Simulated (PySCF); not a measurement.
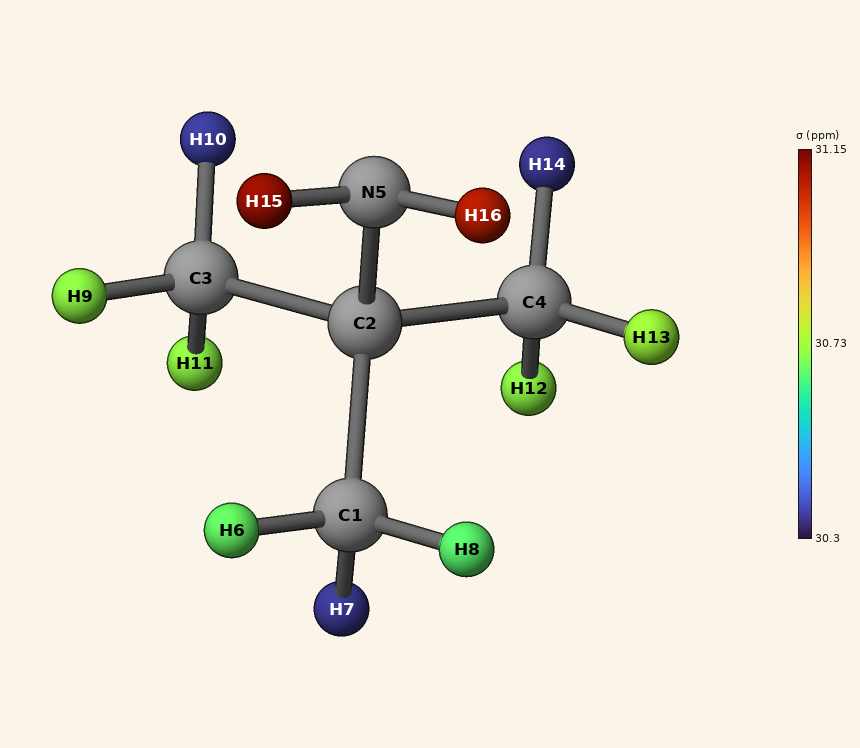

Atoms are coloured by their isotropic NMR shieldings (H only, the others grey). Computed geometry: GFN2-xTB optimisation. No frequency run is at hand to confirm it as a minimum. Properties computed with GIAO PBE0/pcSseg-1 NMR shielding, non-relativistic, gas phase (PySCF 2.14.0).

List the isotropic NMR shieldings of the H atoms.

| atom | σ (ppm) |
| --- | --- |
| H6 | 30.67 |
| H7 | 30.35 |
| H8 | 30.66 |
| H9 | 30.71 |
| H10 | 30.35 |
| H11 | 30.71 |
| H12 | 30.71 |
| H13 | 30.72 |
| H14 | 30.35 |
| H15 | 31.11 |
| H16 | 31.08 |

Time and hardware: the PBE0/pcSseg-1 NMR shielding run behind this (16 atoms in its input) needed 24 s of wall time on one thread (processor not recorded).
